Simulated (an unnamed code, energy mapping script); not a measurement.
# CrTe in the zinc-blende structure: exchange couplings worked by hand

Given the energies of a few magnetic orders of CrTe in the zinc-blende structure, solve for the couplings by hand and predict the energy of an order left out.

Calculated with the unnamed code; PBE with U = 3.5 eV on Cr d; plane waves, collinear spin, no spin–orbit coupling.

In doubt: warnings of the run leave room for a lower electronic state (step 2), so energies may not be the lowest and differences between runs may mislead.

## (1) Set-up

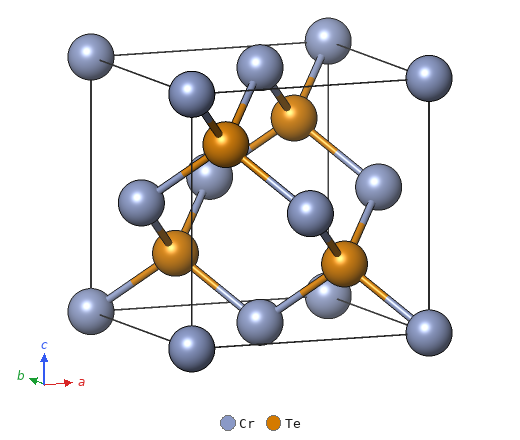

Start, viewed slightly off an axis; chromium light blue, tellurium orange. This picture shows the conventional cell, with its axes. Bonds to atoms that aren't drawn are left out. Some periodic images of atoms are drawn too.

This cell was built for the study (zincblende prototype, lattice guessed from radii), not taken from an experiment; the compound need not form in this structure.

The cell was relaxed beforehand in the unnamed code under PBE with U = 3.5 eV on Cr d, from parallel moments.

## (2) Two of the runs

The parallel order and one order with opposed moments, in one cell and on one mesh:

The input, input.yaml:

```yaml
crystal:
  lattice:
    - [0.0, -3.1871918244, -3.1871918244]
    - [-3.1871918244, 0.0, -3.1871918244]
    - [3.1871918244, 3.1871918244, -6.3743836488]
  atoms:
    - { symbol: Cr, position: [0.5, 0.5, 0.5], spin: 3.0 }
    - { symbol: Cr, position: [0.0, 0.0, 0.0], spin: 3.0 }
    - { symbol: Te, position: [0.125, 0.125, 0.625] }
    - { symbol: Te, position: [0.625, 0.625, 0.125] }
magnetization:
  spin_polarized: true
kpoints:
  mp_grid: { grid: [7, 7, 7] }
hamiltonian:
  xc: pbe
  hubbard: { sites: [{ species: Cr, l: d, u_eff: 3.5 }] }
scf:
  occupations: { method: fermi_dirac, width: 0.05 }
output:
  eigenvalues: true
  write_density: true
  write_potential: true
  elf: true
  volumetric_format: npy
```

Launch:

```sh
$ dft run input.yaml --threads 1 --pin off --max-ram 3072MiB --backend cpu --events-out ev --progress --plain --runs-dir out
```

Numbers of over 12 decimals in the logs are rounded to 6 here.

Output:

```text
Cr: projections on atomic orbitals take those of the free atom [Ne] 3s2 3p6 3d5 4s1, of charge +0.00 (hamiltonian.pseudopotentials.projection_atoms); the dataset's partial waves leave at most 7.0e-7 of an orbital's norm unspanned inside its sphere
[...]
k-point 0 ↑: bands = [... 26 lower, 4.2325, 4.2325, 4.3834, 4.3834, 4.8261, 7.0567, 7.0567, 8.1934, ... 6 higher]
  k-point 1 ↑: bands = [... 26 lower, 4.2306, 4.2306, 4.3638, 4.3638, 4.9326, 7.1111, 7.1111, 7.6823, ... 6 higher]
  k-point 2 ↑: bands = [... 26 lower, 4.2290, 4.2290, 4.3170, 4.3170, 5.2418, 7.0029, 7.2617, 7.2617, ... 6 higher]
  k-point 43 ↓: bands = [... 26 lower, 9.7199, 9.8347, 10.4208, 10.4473, 10.8624, 10.8895, 11.3725, 11.3802, ... 6 higher]
Occupation matrices written to <dir>
[key lines of the parts left out:]
SCF converged after 17 iterations
Magnetization: 8.0000 μB (34.0000 up, 26.0000 down)
Free energy (F): -20712.439922 eV
Fermi energy:    6.454824 eV
```

The job ended after 1.7 min (1 thread of Arm Neoverse V2, shared host; peak memory 0.64 GiB).

input.yaml: that of step 2 with these lines changed.

```diff
@@ -7,3 +7,3 @@
     - { symbol: Cr, position: [0.5, 0.5, 0.5], spin: 3.0 }
-    - { symbol: Cr, position: [0.0, 0.0, 0.0], spin: 3.0 }
+    - { symbol: Cr, position: [0.0, 0.0, 0.0], spin: -3.0 }
     - { symbol: Te, position: [0.125, 0.125, 0.625] }
```

Output:

```text
[...]
Crystal: 4 atoms, lattice volume = 129.504 Å³
Basis set: ecut = 420 eV, 2503 PW (Γ)
Bands: 40, of which v1, the nominal top of the filled ones, is band 30 counted from 1 (29 counted from 0)
Symmetry: 6 space group operations
[...]
k-points: 44 of 343 (time reversal used)
[...]
Starting moments: Σ|m| = 6 μB on 2 of 4 sites
[...]
k-point 0 ↑: bands = [... 26 lower, 5.3969, 5.3969, 6.8711, 7.5389, 7.5389, 8.8384, 10.1415, 10.8355, ... 6 higher]
  k-point 1 ↑: bands = [... 26 lower, 5.3936, 5.3936, 6.7022, 7.5324, 7.5324, 9.0324, 10.1891, 10.8523, ... 6 higher]
  k-point 2 ↑: bands = [... 26 lower, 5.3860, 5.3860, 6.3805, 7.5180, 7.5180, 9.3997, 10.3390, 10.8895, ... 6 higher]
  k-point 43 ↓: bands = [... 26 lower, 4.3921, 4.9305, 5.4716, 5.7977, 5.8599, 9.8328, 10.1994, 10.6250, ... 6 higher]
Occupation matrices written to <dir>
[key lines of the parts left out:]
SCF converged after 18 iterations
Magnetization: 0.0000 μB (30.0000 up, 30.0000 down)
Free energy (F): -20712.000980 eV
Fermi energy:    6.352539 eV
```

Wall time 57 s (1 thread); peak memory 0.61 GiB.

At zero occupation width the energies are -20712.43074 and -20711.98443 eV for 2 Cr atoms, so ΔE = 1000 × (-20711.98443 − (-20712.43074)) / 2 = 223.16 meV a magnetic atom.

## (3) The orders used, and who is opposed

Each order is measured in this way from the parallel run of its own cell. n counts, for a mean magnetic atom, the neighbours of each shell whose moment is opposed.

| order | ΔE (meV) | n at 4.51 Å (of 12) | n at 6.37 Å (of 6) |
| --- | --- | --- | --- |
| compensated +− in cell A | 223.16 | 6 | 6 |
| compensated +− in cell B | 302.01 | 8 | 0 |
| uncompensated ++− in cell C | ? | 4 | 4 |

Wanted: the couplings, and ΔE of the order “uncompensated ++− in cell C”.

## (4) The equations

With E = −Σ J e·e over ordered pairs of unit vectors, an atom's energy is −Σ J (z − 2n), since each opposed neighbour turns +1 into −1. Against the parallel order, ΔE = 2 Σ n J:

- 12 J₁ + 12 J₂ = 223.16
- 16 J₁ = 302.01

Cramer's rule: the determinant of the left side is D = -192; with the column of each J replaced by the energies it is D₁ = -3624 and D₂ = 53.56. So J₁ = 18.9 meV and J₂ = -0.279 meV.

## (5) The order left out

ΔE = 8 × (18.9) + 8 × (-0.279) = 148.77 meV.

## (6) Mean-field temperature

In the lowest order (parallel) a spin feels the field h = 2 J₀ m with J₀ = Σ J (z − 2n) = (18.9) × (12) + (-0.279) × (6) = 224.8 meV. For classical unit spins m ≈ h/3k_BT near the transition, so k_BT = 2 J₀/3 and T = 2 × 224.8 / (3 × 0.08617) = 1739 K.

## (7) Outcome

| Property | Result |
| --- | --- |
| J₁, Cr–Cr at 4.51 Å | 18.9 meV |
| J₂, Cr–Cr at 6.37 Å | -0.279 meV |
| ΔE predicted for the withheld order | 149 meV |
| ΔE of the withheld run | 140 meV |
| mean-field temperature by hand | 1739 K |

What this shows: The hand solution predicts 148.77 meV and the withheld run gave 139.92 meV, a miss of 8.86 meV on a scale of 302 meV, so these shells carry the energies well. A least-squares fit to all 3 orders gives 18.9 and -0.620 meV. The least-squares couplings give 1724 K in mean field. Every order is gapless on its mesh at this level, so a short model of fixed moments is a rougher picture than for an insulator. This set was picked because its moments stay put and its equations are well conditioned; many sets are less well behaved. Shells left out of the hand model add to these values wherever the orders used reverse them, so each J is partly a sum. A fit with one more shell, at 7.81 Å, gives 21, -0.28 and -1.1 meV and 1739 K in mean field. The cell was built from a prototype and relaxed; a distortion that needs a larger cell, or another structure that the compound may prefer, is not captured.

6 further runs of the session are left out of this account and of its counts and ranges: runs hit by known faults of a program or its files, repeats, responses too ill-conditioned to give a U, cells squeezed past sense, harmless faults, or fits whose shells could not be counted again from the structure.

[Logs and program files are shortened in this print: banners, set-up blocks, solver, clock and traceback lines can be left out without a mark of their own.]

[Logs are printed without paths, hosts, clocks, repeated set-up lines and the standing remarks that a program may print on its own settings, such as how far it seeks lower states.]

[Hosts, paths, dates, database ids (printed as entryN), source tags and the programs' standing remarks are cut or masked in the printed files.]

[Where a cell is said to come from a database of computed structures, the database is the Materials Project.]
